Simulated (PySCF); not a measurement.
Run report: CH6Ge, single-point calculation

CH6Ge, multiplicity 3, computed with PBE0/def2-SVPD, UKS (PySCF 2.14.0).

The geometry is that of the parent species in another charge or spin state. The geometry comes from this level: PBE0-D4/def2-TZVP.

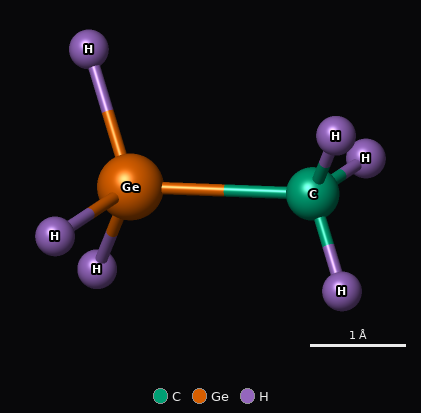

The input geometry (ball-and-stick view, seen at a tilt). Sticks mark near contacts. Bond lengths as drawn: C–Ge 1.95 Å, C–H 1.09 Å and Ge–H 1.54 Å.

## The input (calc.py)
```python
from pyscf import gto, dft

molecule = gto.M(
    atom='''
C     -0.587516     0.359615    -1.835680
Ge     0.561060    -0.343741     1.600031
H     -2.608011     0.763827    -1.845318
H      0.413472     1.988370    -2.604798
H     -0.235460    -1.264983    -3.053797
H      0.058015     1.943016     3.326107
H      3.414924    -0.906313     1.620818
H     -0.842251    -2.647884     2.687380
''',
    spin=2,
    unit='bohr',
    basis='def2-svpd',
    max_memory=1860,
    verbose=3,
)

calc0 = dft.UKS(molecule, xc='pbe0')
calc0.grids.level = 5
calc0.conv_tol = 1e-10
calc0.kernel()
if not calc0.converged:
    calc0 = calc0.newton().run(calc0.mo_coeff, calc0.mo_occ)

e_tot = calc0.e_tot
print('Final energy', e_tot)
```

Run on 1 thread of Arm Neoverse V2, 24 GiB of memory available, shared host.

Launch command:
```bash
OMP_NUM_THREADS=1 python calc.py
```

## Output
```
WARN: HOMO -0.0131603877024324 >= LUMO -0.352274125686009

WARN: HOMO -0.0930371842763638 >= LUMO -0.320599239910138

WARN: HOMO -0.0659991758515206 >= LUMO -0.322429068049502

WARN: HOMO -0.0689265138119044 >= LUMO -0.31766542712705

WARN: HOMO -0.0728486303835969 >= LUMO -0.305302148605371

WARN: HOMO -0.072214523612216 >= LUMO -0.30043575356835

WARN: HOMO -0.0725319384564238 >= LUMO -0.298865439014398

WARN: HOMO -0.0730489130847958 >= LUMO -0.29807580505611

WARN: HOMO -0.072862828171341 >= LUMO -0.297418243142996

WARN: HOMO -0.0729466300604948 >= LUMO -0.297777221157931

WARN: HOMO -0.0729490852325485 >= LUMO -0.297793157326334

WARN: HOMO -0.072975609062369 >= LUMO -0.297755305797031

WARN: HOMO -0.0729835855990579 >= LUMO -0.297725522367476

WARN: HOMO -0.0729730587915514 >= LUMO -0.297793254043928

WARN: HOMO -0.0732961604316977 >= LUMO -0.29800420533982

WARN: HOMO -0.0736385702522249 >= LUMO -0.297794766545563

WARN: HOMO -0.0737606426719313 >= LUMO -0.297622416752131

WARN: HOMO -0.0741250443314074 >= LUMO -0.297281144935525

WARN: HOMO -0.0737665435417512 >= LUMO -0.297729980662861

WARN: HOMO -0.0741661142213745 >= LUMO -0.297320657164786

WARN: HOMO -0.0739247506776657 >= LUMO -0.297547373274784

WARN: HOMO -0.0733623796051401 >= LUMO -0.298175646600367

WARN: HOMO -0.0734132943690415 >= LUMO -0.298143592220842

WARN: HOMO -0.073597160496401 >= LUMO -0.297971582216574

WARN: HOMO -0.0736300575276805 >= LUMO -0.297963877582403

WARN: HOMO -0.0735764597387347 >= LUMO -0.297962079912142

WARN: HOMO -0.0735305073658026 >= LUMO -0.298013317037448

WARN: HOMO -0.0735113858234042 >= LUMO -0.298031033238728

WARN: HOMO -0.073531953545563 >= LUMO -0.297977054997058

WARN: HOMO -0.0733501735209661 >= LUMO -0.298365142646921

WARN: HOMO -0.0733017571507046 >= LUMO -0.298737107882887

WARN: HOMO -0.0733045203039815 >= LUMO -0.298724387880686

WARN: HOMO -0.073316904279487 >= LUMO -0.298705170521437

WARN: HOMO -0.0732779031593611 >= LUMO -0.298778609420387

WARN: HOMO -0.0731729721248096 >= LUMO -0.298971985217765

WARN: HOMO -0.0731030412274278 >= LUMO -0.299171003251156

WARN: HOMO -0.0730549372104781 >= LUMO -0.299250728702665

WARN: HOMO -0.0730469668154097 >= LUMO -0.299257064691087

WARN: HOMO -0.0730589121746683 >= LUMO -0.299230742230401

WARN: HOMO -0.073071407566192 >= LUMO -0.299222247950619

WARN: HOMO -0.0730750032733218 >= LUMO -0.299219415466448

WARN: HOMO -0.0730580569125014 >= LUMO -0.29923426090659

WARN: HOMO -0.0730535294056871 >= LUMO -0.299231873554914

WARN: HOMO -0.0730388126101036 >= LUMO -0.299252397652966

WARN: HOMO -0.073044905759021 >= LUMO -0.299246919134231

WARN: HOMO -0.0730446109555749 >= LUMO -0.299249748654319

WARN: HOMO -0.0730395079464188 >= LUMO -0.299258651103985

WARN: HOMO -0.0730382620039887 >= LUMO -0.299260874894677

WARN: HOMO -0.0730377714248642 >= LUMO -0.299261637699294

WARN: HOMO -0.0730373725660023 >= LUMO -0.299261056470321

SCF not converged.
SCF energy = -2117.8112976337 after 50 cycles  <S^2> = 2.0092084  2S+1 = 3.0061326

WARN: HOMO -0.0730373008386226 >= LUMO -0.29926090977365

WARN: HOMO -0.07303731313936025 > LUMO -0.2992609050445777 was found in the canonicalized orbitals.

converged SCF energy = -2117.8112976337  <S^2> = 2.0092084  2S+1 = 3.0061326
Final energy -2117.8112976337
```

## Results in brief

```json
{"quantity": "outcome", "value": "converged"}
{"quantity": "total energy", "value": "−2117.811298 hartree"}
{"quantity": "basis functions", "value": "106"}
{"quantity": "⟨S²⟩", "value": "2.009"}
{"quantity": "dipole moment", "value": "0.56 D"}
{"quantity": "wall time", "value": "2.4 min"}
{"quantity": "peak memory", "value": "0.77 GiB"}
```

Further notes kept with the run: occupied level above an empty one.
